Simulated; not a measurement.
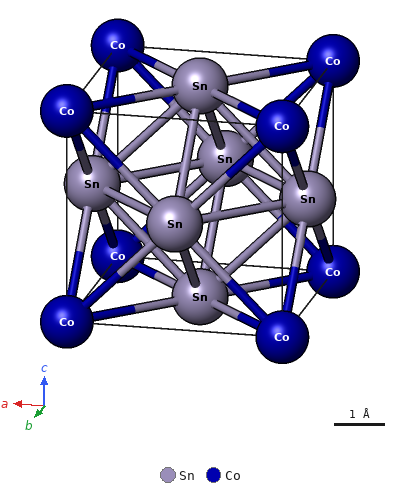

*The structure as given in the input (ball-and-stick view of the cell of the calculation, seen at an oblique angle).*

Near neighbours in the crystal (not all of them lie inside the picture): Sn has 4 Co at 3.18 Å and 8 Sn at 3.18 Å; Co has 12 Sn at 3.18 Å.

## Run report: CoSn₃, geometry relaxation (part 1 of 2)

CoSn₃ (4 atoms in the cell), computed with DFT PBE, scalar-relativistic, plane waves, PAW, spin-polarised.

The structure was built on a prototype by a generator; it need not be a known phase. Figures and captions count atoms from 1; the log counts them from 0 in places.

## Log
```
Engine: dft, x86_64-unknown-linux-gnu
Pseudopotentials: kind: paw
Pseudopotential: Sn, paw, valence charge 14, recommended cutoff 420 eV (normal), Sn.paw
Pseudopotential: Co, paw, valence charge 17, recommended cutoff 420 eV (normal), Co.paw
Functional definition: PBE
  parameter kappa = 0.804
  parameter beta = 0.06672455060314922
  exchange = pbe_x(kappa = kappa, mu = beta*pi^2/3)
  correlation = pbe_c(beta = beta)
Crystal: 4 atoms, lattice volume = 90.657 Å³
Basis set: ecut = 420 eV, 1791 PW (Γ), exchange–correlation on 64×64×64 points (8 copies of the dense FFT grid, shifted against one another)
Bands: 37, of which v1, the nominal top of the filled ones, is band 30 counted from 1 (29 counted from 0)
Symmetry: 48 space group operations
Space group: Pm-3m (ITA 221), of the structure as read, at distance tolerance 4.5e-5 Å
Magnetic group: BNS 221.92 (UNI 1594), of the structure as read, at distance tolerance 4.5e-5 Å
k-points: 56 of 1000
Non-local potential: Sn, projectors of the file, l = 0: 2, l = 1: 2, l = 2: 2, l = 3: 2
Non-local potential: Co, projectors of the file, l = 0: 3, l = 1: 2, l = 2: 3, l = 3: 1
PAW form: soft (Blöchl's): semilocal exchange-correlation on the pseudo side does not see the compensation charge
PAW one-centre angular grid: Sn, 590 points (default); XC on 64 Gauss nodes
PAW one-centre angular grid: Co, 590 points (default); XC on 64 Gauss nodes
Initial density: superposition of atomic densities (chi_scale 0.1, normalization cell)
Starting moments: Σ|m| = 2 μB on 1 of 4 sites
Initial wavefunctions: pseudopotential atomic-orbital guess
Functional: x = pbe(κ = 0.804, μ = 0.2195149727645171), c = pbe(β = 0.06672455060314922)
SCF iter   1: F=—  HF=-23200.232834 eV  |F-HF|=—  |Δ(HF+E_count)|=         —  Δρ=1.85e-1 (↑3.60e-2 ↓1.85e-1)  dr2=4.30e1  dr2_m=4.80e0  M=0.264 μB ∫|m|=0.346 μB  β_m=0.30  ethr=3.10e-3  ⟨swp⟩=7.0  Hψ=16947  notcnv=0  defer=9
preconditioner: auto → Kerker (q_TF=auto, 2.540 Å⁻¹)  [metal: Δε(μ)=0.025 eV  Ē_g=16.902 eV  σ=0.100 eV  W_gap=0.14  n_scr=26 (ndim 8)  ℏωp=27.9 eV  f_vac=0.000  D(μ)=1.97/eV (n_scr^D=18)]
spin=Collinear: Kerker preconditioning applied to the charge; magnetization (m = ρ↑ − ρ↓) channel mixes plain (no charge-response kernel on spin).
SCF iter   2: F=—  HF=-23199.890817 eV  |F-HF|=—  |Δ(HF+E_count)|=   3.42e-1  Δρ=1.93e-1 (↑8.73e-2 ↓1.93e-1)  dr2=5.19e1  dr2_m=2.48e0  M=2.701 μB ∫|m|=2.835 μB  β_m=1.00  ethr=3.10e-3  ⟨swp⟩=3.1  Hψ=9953  notcnv=0  defer=209
SCF iter   3: F=—  HF=-23196.676558 eV  |F-HF|=—  |Δ(HF+E_count)|=    3.21e0  Δρ=7.41e-2 (↑4.33e-2 ↓7.41e-2)  dr2=2.25e0  dr2_m=2.80e0  M=1.207 μB ∫|m|=1.482 μB  β_m=0.30  ethr=3.10e-3  ⟨swp⟩=2.9  Hψ=9192  notcnv=0  defer=157
SCF iter   4: F=—  HF=-23201.011108 eV  |F-HF|=—  |Δ(HF+E_count)|=    4.33e0  Δρ=2.02e-1 (↑7.89e-2 ↓2.02e-1)  dr2=8.20e1  dr2_m=3.26e0  M=3.543 μB ∫|m|=3.811 μB  β_m=1.00  ethr=3.10e-3  ⟨swp⟩=3.9  Hψ=9486  notcnv=0  defer=199
SCF iter   5: F=—  HF=-23195.929030 eV  |F-HF|=—  |Δ(HF+E_count)|=    5.08e0  Δρ=7.64e-2 (↑7.64e-2 ↓5.87e-2)  dr2=2.64e-1  dr2_m=3.78e0  M=1.880 μB ∫|m|=2.265 μB  β_m=0.30  ethr=3.10e-3  ⟨swp⟩=3.0  Hψ=8403  notcnv=0  defer=204
SCF iter   6: F=—  HF=-23196.423763 eV  |F-HF|=—  |Δ(HF+E_count)|=   4.95e-1  Δρ=5.77e-2 (↑5.43e-2 ↓5.77e-2)  dr2=1.18e-2  dr2_m=2.61e0  M=1.679 μB ∫|m|=2.053 μB  β_m=0.30  ethr=4.47e-4  ⟨swp⟩=1.8  Hψ=6988  notcnv=0  defer=161
SCF iter   7: F=—  HF=-23196.718733 eV  |F-HF|=—  |Δ(HF+E_count)|=   2.95e-1  Δρ=4.52e-2 (↑4.52e-2 ↓1.94e-2)  dr2=6.16e-1  dr2_m=8.59e-1  M=1.827 μB ∫|m|=2.206 μB  β_m=0.30  ethr=1.99e-5  ⟨swp⟩=2.2  Hψ=7942  notcnv=0  defer=159
SCF iter   8: F=—  HF=-23196.823223 eV  |F-HF|=—  |Δ(HF+E_count)|=   1.04e-1  Δρ=3.76e-2 (↑3.10e-2 ↓3.76e-2)  dr2=3.93e-2  dr2_m=9.77e-1  M=1.581 μB ∫|m|=1.933 μB  β_m=0.30  ethr=1.99e-5  ⟨swp⟩=2.1  Hψ=8524  notcnv=0  defer=171
SCF iter   9: F=—  HF=-23196.907749 eV  |F-HF|=—  |Δ(HF+E_count)|=   8.45e-2  Δρ=3.22e-2 (↑2.23e-2 ↓3.22e-2)  dr2=9.17e-2  dr2_m=6.16e-1  M=1.517 μB ∫|m|=1.854 μB  β_m=0.30  ethr=1.99e-5  ⟨swp⟩=2.0  Hψ=6764  notcnv=0  defer=171
SCF iter  10: F=—  HF=-23196.953774 eV  |F-HF|=—  |Δ(HF+E_count)|=   4.60e-2  Δρ=2.62e-2 (↑1.56e-2 ↓2.62e-2)  dr2=1.03e-1  dr2_m=3.64e-1  M=1.482 μB ∫|m|=1.805 μB  β_m=0.30  ethr=1.99e-5  ⟨swp⟩=2.0  Hψ=6090  notcnv=0  defer=171
Mixer restart at iter 10: flushing history
spin-set hold released at iteration 10 (site moments contracting): the magnetisation degrees of freedom join the quasi-Newton model from the next iteration; the mixer history was flushed
SCF iter  11: F=—  HF=-23196.979327 eV  |F-HF|=—  |Δ(HF+E_count)|=   2.56e-2  Δρ=1.60e-2 (↑1.60e-2 ↓5.30e-3)  dr2=8.49e-2  dr2_m=9.07e-2  M=1.573 μB ∫|m|=1.902 μB  β_m=0.36  ethr=1.99e-5  ⟨swp⟩=2.0  Hψ=7735  notcnv=0  defer=171
SCF iter  12: F=—  HF=-23197.004981 eV  |F-HF|=—  |Δ(HF+E_count)|=   2.57e-2  Δρ=2.69e-2 (↑5.44e-3 ↓2.69e-2)  dr2=3.90e-1  dr2_m=2.14e-1  M=1.393 μB ∫|m|=1.688 μB  β_m=0.11  ethr=1.99e-5  ⟨swp⟩=2.0  Hψ=8663  notcnv=0  defer=186  recentre
SCF iter  13: F=—  HF=-23196.986110 eV  |F-HF|=—  |Δ(HF+E_count)|=   1.89e-2  Δρ=1.11e-2 (↑1.11e-2 ↓7.96e-3)  dr2=5.75e-3  dr2_m=7.48e-2  M=1.517 μB ∫|m|=1.831 μB  β_m=0.49  ethr=1.99e-5  ⟨swp⟩=2.0  Hψ=8036  notcnv=0  defer=184
SCF iter  14: F=—  HF=-23197.001579 eV  |F-HF|=—  |Δ(HF+E_count)|=   1.55e-2  Δρ=2.25e-3 (↑2.25e-3 ↓6.71e-4)  dr2=3.19e-3  dr2_m=8.75e-4  M=1.477 μB ∫|m|=1.762 μB  β_m=0.81  ethr=9.75e-6  ⟨swp⟩=2.1  Hψ=7465  notcnv=0  defer=183
SCF iter  15: F=—  HF=-23197.001856 eV  |F-HF|=—  |Δ(HF+E_count)|=   2.76e-4  Δρ=1.60e-4 (↑1.51e-4 ↓1.60e-4)  dr2=1.19e-4  dr2_m=1.21e-5  M=1.463 μB ∫|m|=1.731 μB  β_m=0.91  ethr=5.40e-6  ⟨swp⟩=2.0  Hψ=5386  notcnv=0  defer=185
SCF iter  16: F=—  HF=-23197.001947 eV  |F-HF|=—  |Δ(HF+E_count)|=   9.17e-5  Δρ=7.95e-4 (↑3.33e-4 ↓7.95e-4)  dr2=9.41e-4  dr2_m=4.76e-5  M=1.471 μB ∫|m|=1.735 μB  β_m=0.91  ethr=2.02e-7  ⟨swp⟩=2.0  Hψ=7290  notcnv=0  defer=185
SCF iter  17: F=—  HF=-23197.001898 eV  |F-HF|=—  |Δ(HF+E_count)|=   4.97e-5  Δρ=1.94e-4 (↑8.03e-5 ↓1.94e-4)  dr2=6.31e-5  dr2_m=2.86e-6  M=1.465 μB ∫|m|=1.727 μB  β_m=0.95  ethr=2.02e-7  ⟨swp⟩=2.0  Hψ=5968  notcnv=0  defer=185
SCF iter  18: F=—  HF=-23197.001892 eV  |F-HF|=—  |Δ(HF+E_count)|=   5.23e-6  Δρ=1.63e-4 (↑5.51e-5 ↓1.63e-4)  dr2=3.76e-5  dr2_m=2.48e-6  M=1.465 μB ∫|m|=1.727 μB  β_m=0.69  ethr=1.07e-7  ⟨swp⟩=1.0  Hψ=3959  notcnv=0  defer=185
SCF iter  19: F=—  HF=-23197.001890 eV  |F-HF|=—  |Δ(HF+E_count)|=   1.95e-6  Δρ=3.71e-6 (↑2.31e-6 ↓3.71e-6)  dr2=2.52e-8  dr2_m=3.96e-9  M=1.466 μB ∫|m|=1.728 μB  β_m=0.85  ethr=6.37e-8  ⟨swp⟩=1.0  Hψ=3950  notcnv=0  defer=185
iter 20 did not close the SCF: its close was put off for a magnetic moment that had not settled (scf_convergence_deferred on its scf_iter line)
SCF iter  20: F=-23197.001890 eV  HF=-23197.001890 eV  |F-HF|=3.55e-8  |Δ(HF+E_count)|=   5.17e-9  Δρ=7.59e-6 (↑1.26e-6 ↓7.59e-6)  dr2=4.97e-8  dr2_m=1.43e-8  M=1.466 μB ∫|m|=1.729 μB  β_m=0.85  ethr=4.28e-11  ⟨swp⟩=12.3  Hψ=27053  notcnv=0
SCF iter  21: F=-23197.001890 eV  HF=-23197.001890 eV  |F-HF|=2.18e-10  |Δ(HF+E_count)|=  5.97e-10  Δρ=6.05e-7 (↑5.74e-7 ↓6.05e-7)  dr2=4.61e-10  dr2_m=2.21e-10  M=1.466 μB ∫|m|=1.729 μB  ethr=4.28e-11  ⟨swp⟩=5.9  Hψ=21621  notcnv=0
SCF 1 converged in 21 iterations: F = -23197.001890 eV  dr2 = 4.61e-10
  greatest PAW one-centre occupation: 1.003 electrons in one spin orbital (limit 2), on the Co atom at site 3 (counted from 0), in its partial waves of l = 1
relax step   1: F+E_penalty+E_count = -23197.00189036 eV  Δ(F+E_penalty+E_count) = +0.000e0 eV  max|allowed force component| = 1.927e-28 eV/Å  Δτ_max = 0.0000 Å  P = -0.000 GPa  Ω = 90.657 Å³  (21 SCF iters, dr2 threshold 1.00e-7 eV, accepted)
Initial density: handed on by an earlier stage of this run
Starting moments: Σ|m| = 2 μB on 1 of 4 sites; this step starts from the density that it was given
Initial wavefunctions: pseudopotential atomic-orbital guess (no wavefunctions were taken with the density)
iter 1 solved again at ethr=1.15e-7 eV; its pass at ethr=3.10e-3 eV (dr2=6.77e-5 eV) is discarded
SCF iter   1: F=—  HF=-23197.001895 eV  |F-HF|=—  |Δ(HF+E_count)|=         —  Δρ=1.35e-6 (↑3.95e-7 ↓1.35e-6)  dr2=1.21e-9  dr2_m=5.39e-10  M=1.466 μB ∫|m|=1.729 μB  β_m=0.30  ethr=1.15e-7  ⟨swp⟩=3.5  Hψ=28763  notcnv=0
eigensolver tolerance schedule: the retry pair's looser diagonalisation over-reported the residual by 56110.76 of it (diagonalisation noise at an unbounded share of the residual, at the tolerance the schedule requests for it); recorded, not acted on — ethr = c·dr2/N_el stays at c = 1.0e-1
preconditioner: auto → Kerker (q_TF=auto, 2.540 Å⁻¹)  [metal: Δε(μ)=0.022 eV  Ē_g=17.096 eV  σ=0.100 eV  W_gap=0.12  n_scr=26 (ndim 8)  ℏωp=27.9 eV  f_vac=0.000  D(μ)=4.25/eV (n_scr^D=32)]
spin=Collinear: Kerker preconditioning applied to the charge; magnetization (m = ρ↑ − ρ↓) channel mixes plain (no charge-response kernel on spin).
SCF iter   2: F=—  HF=-23197.001890 eV  |F-HF|=—  |Δ(HF+E_count)|=   4.88e-6  Δρ=1.21e-6 (↑8.75e-7 ↓1.21e-6)  dr2=2.58e-9  dr2_m=7.01e-11  M=1.466 μB ∫|m|=1.729 μB  β_m=0.30  ethr=2.04e-12  ⟨swp⟩=3.7  Hψ=10460  notcnv=0
SCF iter   3: F=—  HF=-23197.001890 eV  |F-HF|=—  |Δ(HF+E_count)|=  1.27e-10  Δρ=7.69e-7 (↑2.52e-7 ↓7.69e-7)  dr2=6.75e-10  dr2_m=1.78e-10  M=1.466 μB ∫|m|=1.729 μB  β_m=0.36  ethr=2.04e-12  ⟨swp⟩=2.0  Hψ=4690  notcnv=0
SCF iter   4: F=—  HF=-23197.001890 eV  |F-HF|=—  |Δ(HF+E_count)|=  2.55e-11  Δρ=4.20e-7 (↑1.19e-7 ↓4.20e-7)  dr2=2.29e-10  dr2_m=2.98e-11  M=1.466 μB ∫|m|=1.729 μB  β_m=0.41  ethr=1.14e-12  ⟨swp⟩=1.0  Hψ=4146  notcnv=0
SCF iter   5: F=—  HF=-23197.001890 eV  |F-HF|=—  |Δ(HF+E_count)|=  7.28e-12  Δρ=1.97e-7 (↑7.05e-8 ↓1.97e-7)  dr2=5.69e-11  dr2_m=6.70e-12  M=1.466 μB ∫|m|=1.729 μB  β_m=0.61  ethr=1.00e-12  ⟨swp⟩=1.0  Hψ=4144  notcnv=0
SCF iter   6: F=-23197.001890 eV  HF=-23197.001890 eV  |F-HF|=1.46e-11  |Δ(HF+E_count)|=  7.28e-12  Δρ=7.29e-8 (↑2.80e-8 ↓7.29e-8)  dr2=7.41e-12  dr2_m=1.23e-12  M=1.466 μB ∫|m|=1.729 μB  ethr=1.00e-12  ⟨swp⟩=5.5  Hψ=15996  notcnv=0
SCF 2 converged in 6 iterations: F = -23197.001890 eV  dr2 = 7.41e-12
relax step   2: F+E_penalty+E_count = -23197.00189036 eV  Δ(F+E_penalty+E_count) = -2.692e-10 eV  max|allowed force component| = 1.933e-28 eV/Å  Δτ_max = 0.0000 Å  P = -0.000 GPa  Ω = 90.657 Å³  stress off target by 3.80e-4 GPa  SCF on the basis re-selected at this cell (its energy is not comparable with the rows above)  (6 SCF iters)
```

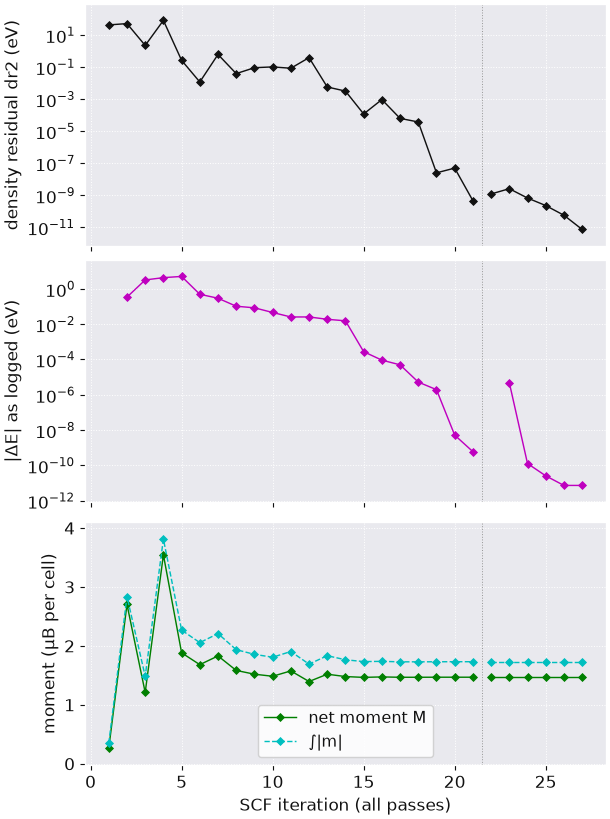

*Convergence of the self-consistent field: density residual dr2, size of the energy change and magnetic moment against the SCF iteration. The dotted lines part the SCF passes of the relaxation: geometry steps, rejected trials and re-solves on a re-selected basis.*

The passes take 21 and 6 iterations. The net moment goes from 0.3 to 1.5 μB per cell, with excursions between 0.3 and 3.5 on the way.

The PBE cell relaxation behind this (4 atoms in its input) took 58 s (wall time) on one thread of Intel Xeon Platinum 8375C (Ice Lake), with a peak memory of 0.62 GiB. The command was `dft run input.yaml --threads 1 --pin off --max-ram 2560MiB --backend cpu --events-out ev --progress --plain --runs-dir out`. The host was shared with other jobs. The program was a development build.
